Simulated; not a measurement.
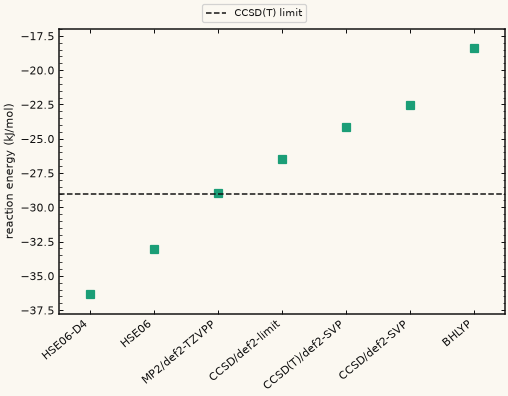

Electronic reaction energy of BGeH₄OF (FB[O][GeH3]) + SiNH₅S (N[SiH2]S) → GeSiNH₇S (N[SiH2][S][GeH3]) + BH₂OF (OBF) (SMILES in brackets) at several levels (functionals in def2-TZVPP unless a basis is named), isolated molecules at PBE0-D4 triple-zeta geometries, minima by their frequencies, no zero-point or thermal terms. The line is frozen-core CCSD(T) at the basis limit (MP2 extrapolated from triple and quadruple zeta, plus CCSD(T) less MP2 in a smaller set). No dispersion term is added to HSE06 and BHLYP. The distance of MP2/def2-TZVPP, CCSD(T)/def2-SVP and CCSD/def2-SVP to the limit includes basis error. The limit lies 4.4 kJ/mol from CCSD(T)/def2-TZVPP, so the line itself is uncertain by a part of that.

What range do the values span, the line included?

From −36.3 kJ/mol (HSE06-D4) to −18.4 kJ/mol (BHLYP).

Which level comes closest to the line (CCSD(T) limit), and which misses most?

Closest MP2/def2-TZVPP (−29.0 kJ/mol), against −29.1 kJ/mol; farthest BHLYP (−18.4 kJ/mol).

Note: no scalar relativity up to krypton; outer-core shells are correlated without core-valence functions, which makes the correlated values less sure; one conformer of each flexible molecule.
